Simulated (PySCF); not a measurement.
Run report: GeBH$_{5}$, excited-state calculation

The run: excited-state calculation of GeBH$_{5}$, SMILES [BH2][GeH3]. Method and program: CIS/def2-SVP, RHF (PySCF 2.14.0).

The geometry comes from this level: PBE0-D4/def2-TZVP.

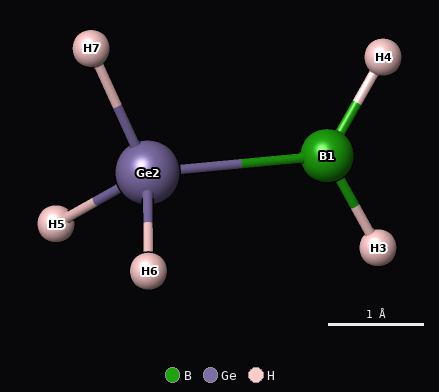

**Figure 1.** The structure as given in the input (ball-and-stick view, seen at a tilt; atoms are numbered from 1 in the order of the input). Sticks mark near contacts. Bond lengths as drawn: B–Ge 2.06 Å, B–H 1.19 Å and Ge–H 1.54 Å.

## Input (run.py)
```python
# [BH2][GeH3]
from pyscf import gto, tdscf

mol = gto.M(
    atom='geometry.xyz',
    spin=0,
    verbose=4,
    max_memory=1860,
    basis='def2-svp',
)

mf = mol.RHF()
mf.conv_tol = 1e-06
mf.kernel()

e_tot = mf.e_tot
print('E = %.10f Eh' % e_tot)

td = mf.TDA()
td.nstates = 3
td.kernel()
td.analyze()
roots = td.e * 27.211386
osc = td.oscillator_strength()
print('state   eV      nm      f')
for i, (w, f) in enumerate(zip(roots, osc), 1):
    print('%3d %9.4f %8.1f %9.5f' % (i, w, 1239.842 / w, f))
```

## File geometry.xyz
```
7
BGeH5
B      0.007500    -1.219800     0.268100
Ge     0.048900     0.786100    -0.183400
H     -1.044400    -1.784600     0.312800
H      0.997700    -1.849300     0.488600
H     -0.601100     1.019700    -1.562200
H     -0.799800     1.566200     0.840700
H      1.452500     1.413700    -0.210300
```

Launched with:
```bash
OMP_NUM_THREADS=1 python run.py
```

## The program's output
```
PySCF version 2.14.0

[INPUT] num. atoms = 7
[INPUT] num. electrons = 42
[INPUT] charge = 0
[INPUT] spin (= nelec alpha-beta = 2S) = 0
[INPUT] symmetry False subgroup None
[INPUT] Mole.unit = angstrom
[INPUT] Symbol           X                Y                Z      unit          X                Y                Z       unit  Magmom
[INPUT]  1 B      0.007500000000  -1.219800000000   0.268100000000 AA    0.014172945934  -2.305087926744   0.506635573996 Bohr   0.0
[INPUT]  2 Ge     0.048900000000   0.786100000000  -0.183400000000 AA    0.092407607491   1.485513706521  -0.346575771245 Bohr   0.0
[INPUT]  3 H     -1.044400000000  -1.784600000000   0.312800000000 AA   -1.973629964496  -3.372405241899   0.591106331764 Bohr   0.0
[INPUT]  4 H      0.997700000000  -1.849300000000   0.488600000000 AA    1.885379754479  -3.494670522158   0.923320184462 Bohr   0.0
[INPUT]  5 H     -0.601100000000   1.019700000000  -1.562200000000 AA   -1.135914373476   1.926953729219  -2.952130151796 Bohr   0.0
[INPUT]  6 H     -0.799800000000   1.566200000000   0.840700000000 AA   -1.511402954427   2.959689056294   1.588692752922 Bohr   0.0
[INPUT]  7 H      1.452500000000   1.413700000000  -0.210300000000 AA    2.744827195931   2.671505822298  -0.397409403996 Bohr   0.0

nuclear repulsion = 94.8513676246928
number of shells = 33
number of NR pGTOs = 133
number of NR cGTOs = 71
basis = def2-svp
ecp = {}

******** <class 'pyscf.scf.hf.RHF'> ********
method = RHF
initial guess = minao
damping factor = 0
level_shift factor = 0
DIIS = <class 'pyscf.scf.diis.CDIIS'>
diis_start_cycle = 1
diis_space = 8
diis_damp = 0
SCF conv_tol = 1e-06
SCF conv_tol_grad = None
SCF max_cycles = 50
direct_scf = True
direct_scf_tol = 1e-13
Set gradient conv threshold to 0.001
Initial guess from minao.
init E= -2101.73183760206
  HOMO = -0.276077084075078  LUMO = -0.035477670015561  gap/eV = 6.54704
cycle= 1 E= -2102.59947498964  delta_E= -0.868  |g|= 0.264  |ddm|= 2.22
  HOMO = -0.432023341966448  LUMO = 0.0163942187738053  gap/eV = 12.20206
cycle= 2 E= -2102.6295288084  delta_E= -0.0301  |g|= 0.0972  |ddm|= 0.37
  HOMO = -0.407612786428707  LUMO = 0.0458069713427798  gap/eV = 12.33818
cycle= 3 E= -2102.63213703159  delta_E= -0.00261  |g|= 0.0403  |ddm|= 0.117
  HOMO = -0.409366893927003  LUMO = 0.0486459094237883  gap/eV = 12.46316
cycle= 4 E= -2102.63257825737  delta_E= -0.000441  |g|= 0.00571  |ddm|= 0.0526
  HOMO = -0.412773191346103  LUMO = 0.045846039845332  gap/eV = 12.47966
cycle= 5 E= -2102.63259877272  delta_E= -2.05e-05  |g|= 0.00136  |ddm|= 0.0125
  HOMO = -0.412814690124574  LUMO = 0.0460413688283374  gap/eV = 12.48611
cycle= 6 E= -2102.63260062073  delta_E= -1.85e-06  |g|= 0.000322  |ddm|= 0.0048
  HOMO = -0.412829873561817  LUMO = 0.0460693619713002  gap/eV = 12.48728
cycle= 7 E= -2102.63260072279  delta_E= -1.02e-07  |g|= 5.09e-05  |ddm|= 0.00121
  HOMO = -0.412829361344478  LUMO = 0.0460753917491812  gap/eV = 12.48743
Extra cycle  E= -2102.63260072452  delta_E= -1.74e-09  |g|= 2.2e-05  |ddm|= 0.000101
converged SCF energy = -2102.63260072452
E = -2102.6326007245 Eh

******** <class 'pyscf.tdscf.rhf.TDA'> for <class 'pyscf.scf.hf.RHF'> ********
nstates = 3 singlet
deg_eia_thresh = 1.000e-03
wfnsym = None
conv_tol = 1e-05
eigh lindep = 1e-12
eigh level_shift = 0
eigh max_cycle = 100

Excitation energies (eV)
[4.74131655 6.35101857 8.74335384]

** Singlet excitation energies and oscillator strengths **
      21 -> 22        0.68491
      18 -> 22        0.57170
      20 -> 22        0.38532
      18 -> 22        0.37520
      20 -> 22       -0.57090
      20 -> 25       -0.13688

** Transition electric dipole moments (AU) **
state          X           Y           Z        Dip. S.      Osc.
  1         0.0214     -0.0612     -0.2716      0.0780      0.0091
  2        -0.0054      0.0136      0.0599      0.0038      0.0006
  3         0.0283     -0.0736     -0.3324      0.1167      0.0250

** Transition velocity dipole moments (imaginary part, AU) **
state          X           Y           Z        Dip. S.      Osc.
  1        -0.0014      0.0041      0.0179      0.0003      0.0013
  2        -0.0007      0.0018      0.0080      0.0001      0.0002
  3         0.0056     -0.0146     -0.0659      0.0046      0.0095

** Transition magnetic dipole moments (imaginary part, AU) **
state          X           Y           Z
  1         1.0932     -0.0477      0.0971
  2        -0.0333     -1.1940      0.2674
  3        -0.1116     -0.8043      0.1742
state   eV      nm      f
  1    4.7413    261.5   0.00906
  2    6.3510    195.2   0.00059
  3    8.7434    141.8   0.02501
```

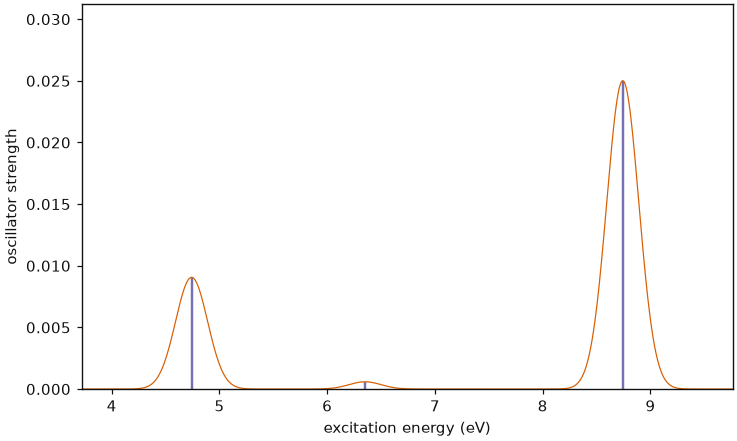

**Figure 2.** Computed excitations as sticks (degenerate states added up, dark ones marked on the axis), with a Gaussian envelope of 0.35 eV full width at half maximum, scaled to the tallest. Of the 3 states the lowest lies at 4.74 eV (f = 0.009); the strongest line is at 8.74 eV, or 142 nm (f = 0.025).

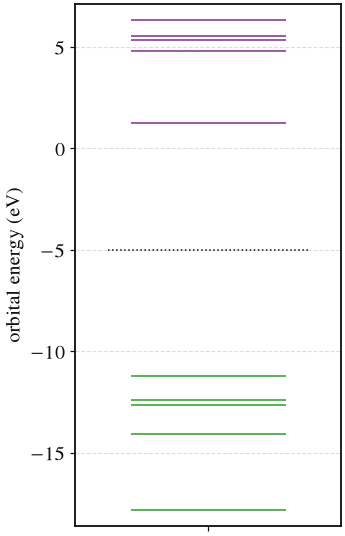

**Figure 3.** Orbital energies near the frontier (SCF reference); the dotted line parts filled from empty levels, and levels within 0.02 eV of each other stand side by side. Highest filled −11.23 eV, lowest empty 1.25 eV, 12.48 eV apart.

## Results in brief

```csv
quantity,value
outcome,converged
total energy,−2102.632601 hartree
basis functions,71
HOMO of the SCF reference,−11.23 eV
LUMO of the SCF reference,1.25 eV
lowest excitation,4.74 eV
hardware,"1 thread of Intel Xeon @ 2.50GHz (Skylake/Cascade Lake), 189 GiB of memory available, shared host"
wall time,12 s
peak memory,0.15 GiB
```
